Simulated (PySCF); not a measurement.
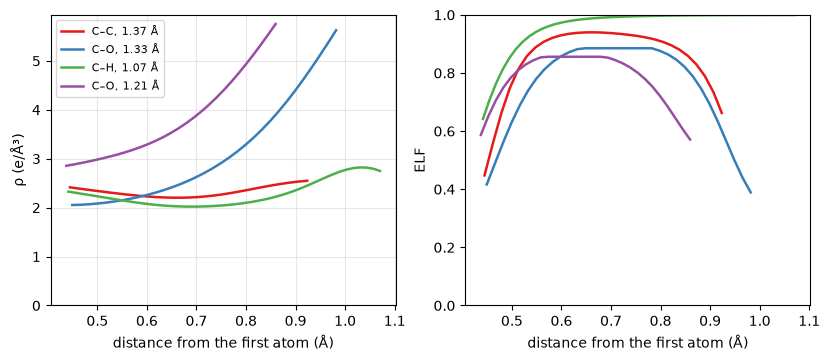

C₅H₄O₂ (SMILES O=Cc1ccco1). Electron density and electron localisation function along straight lines between neighbouring atoms. The curves leave out the atomic cores.

Geometry: GFN2-xTB.

Method: PySCF, WP04/pcSseg-1, SCF density, in a chloroform solvent model, non-relativistic.

```yaml
atoms:
  - { symbol: O, position_ang: [2.8206, 0.6902, -0.0865] }
  - { symbol: C, position_ang: [2.0451, -0.2267, 0.0292] }
  - { symbol: C, position_ang: [0.6031, -0.1062, 0.0117] }
  - { symbol: C, position_ang: [-0.2186, 0.9937, -0.1280] }
  - { symbol: C, position_ang: [-1.5368, 0.5103, -0.0688] }
  - { symbol: C, position_ang: [-1.4300, -0.8430, 0.1015] }
  - { symbol: O, position_ang: [-0.1549, -1.2224, 0.1511] }
  - { symbol: H, position_ang: [2.3885, -1.2703, 0.1632] }
  - { symbol: H, position_ang: [0.1063, 2.0057, -0.2545] }
  - { symbol: H, position_ang: [-2.4409, 1.0789, -0.1416] }
  - { symbol: H, position_ang: [-2.1769, -1.6075, 0.1968] }
```

> What can be read from the curves?

C–C (1.37 Å): ρ at the midpoint is about 2.2 e/Å³; the ELF peaks at about 0.95 between the atoms (a covalent bond).
C–O (1.33 Å): ρ at the midpoint is about 2.5 e/Å³; the ELF peaks at about 0.90 between the atoms; a polar covalent bond.
C–H (1.07 Å): ρ is about 2.2 e/Å³ halfway; the ELF climbs to about 1 towards the hydrogen, as it does in any bond to H (a covalent bond by its length).
C–O (1.21 Å): ρ is about 3.3 e/Å³ halfway; the ELF peaks at about 0.85 between the atoms: a multiple bond.

Run time: the WP04/pcSseg-1 NMR shielding run behind this (11 atoms in its input) needed 15 s on one thread of Arm Neoverse V1, with a peak memory of 0.73 GiB. The host was shared with other jobs, which can slow a run.
